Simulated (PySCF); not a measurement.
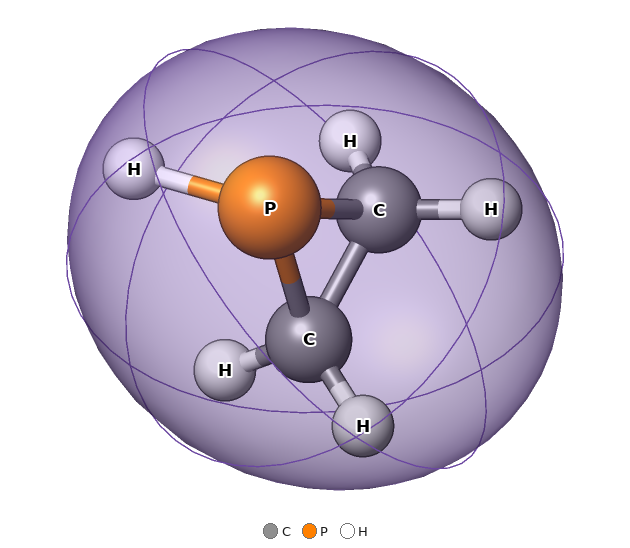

The ellipsoid shows the static dipole polarisability: its half-axes are proportional to the principal values. Geometry: a distorted geometry made from a computed GFN2-xTB structure, not a minimum. Method: CAM-B3LYP/def2-SVPD (PySCF 2.14.0).

Question: Give the principal values, the mean and the anisotropy.

Answer: Principal values 43.7, 45.5, 56.9 bohr³; mean 48.7 bohr³ (7.22 Å³); anisotropy 12.5 bohr³, so the longest axis is 1.30 times the shortest.

The TDDFT CAM-B3LYP/def2-SVPD run behind this (8 atoms in its input) took 16 s on one thread (processor not recorded).
